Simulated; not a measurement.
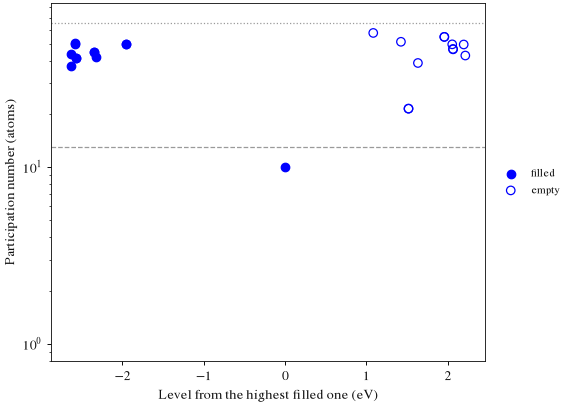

Levels near the gap of a 65-atom cell against the number of atoms over which each spreads (dotted: all atoms; dashed: a fifth of them). Host ZnSe with interstitial Zn.

Calculation on Zn33Se32 (defect cell), 65 atoms in the cell.

Level of theory: DFT, r2SCAN, PAW, plane waves, one k point, (0.25, 0.25, 0.25), 500 eV cutoff, Fermi-Dirac smearing of 0.01 eV.

**Which of these levels are localised (under the dashed line)?**

1 of the 24 levels shown spreads over less than a fifth of the cell: 0.00 eV (filled, over about 10 atoms, mostly Zn).

**How far apart are the highest filled and the lowest empty level?**

The lowest empty level lies 1.08 eV above the highest filled one.

One k point in a finite cell, so levels carry errors of tenths of an eV.

The r2SCAN single point behind this (65 atoms in its input) needed 8.6 s of wall time on one NVIDIA H100 GPU, with 4 threads of AMD EPYC 7R13. The host was shared with other jobs. The program was a development build.
